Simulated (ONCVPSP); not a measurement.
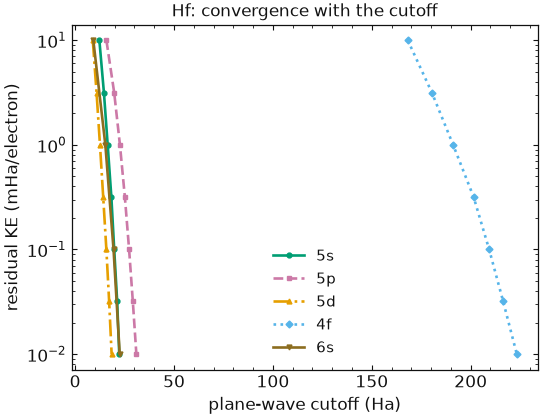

Residual kinetic energy of the pseudo-waves (the first of each channel, and further valence shells) beyond the plane-wave cutoff, as the generator prints it.

```json
{"Element": "Hf (Z = 72)", "Generator": "ONCVPSP 4.0.1", "Type": "optimised norm-conserving Vanderbilt (ONCV)", "Functional": "LDA (Perdew-Zunger)", "Relativity": "scalar-relativistic", "Frozen core": "[Kr] 4d10", "Valence charge": "26", "Reference configuration": "4f14 5s2 5p6 5d2 6s2", "Partial waves": "5s+6s: rc 1.90 bohr, ncon 4, nbas 7, qcut 7.2 1/bohr, 2 projectors; 5p: rc 1.60 bohr, ncon 3, nbas 6, qcut 8.2 1/bohr, 3 projectors, debl 2.6 Ha; 5d: rc 2.30 bohr, ncon 4, nbas 8, qcut 7 1/bohr, 2 projectors, debl 2 Ha; 4f: rc 0.85 bohr, ncon 4, nbas 9, qcut 21.7 1/bohr, 3 projectors, debl 2.6 Ha", "Local potential": "polynomial inside 0.80 bohr (lpopt 4, dvloc0 4 Ha)", "Core correction": "Teter function, fcfact 5.25, rcfact 1"}
```

**Which cutoffs does the potential need for its occupied states?**

191 Ha for 1 mHa and 209 Ha for 0.1 mHa per electron. The first is set by 4f.

**Which wave is the hardest at 1 mHa per electron, and which settings govern it?**

4f, with rc = 0.85 bohr and qcut = 21.7 1/bohr. The optimisation minimises, but can't always remove, the kinetic energy above qcut²/2 = 235.4 Ha, and a larger rc would as a rule soften the wave at some cost in transferability.

**At which cutoff does each wave reach 1 mHa per electron?**

4f: 191 Ha; 5p: 23 Ha; 5s: 16 Ha; 6s: 15 Ha; 5d: 13 Ha.

The potential isn't sound: its ghost test gives GHOST(-) flagged for s at -6.7 eV; no localised positive-energy state flagged (flags above 300 eV left out).

Run time: the ONCVPSP run behind this needed 5.7 s of wall time on one thread (processor not recorded).
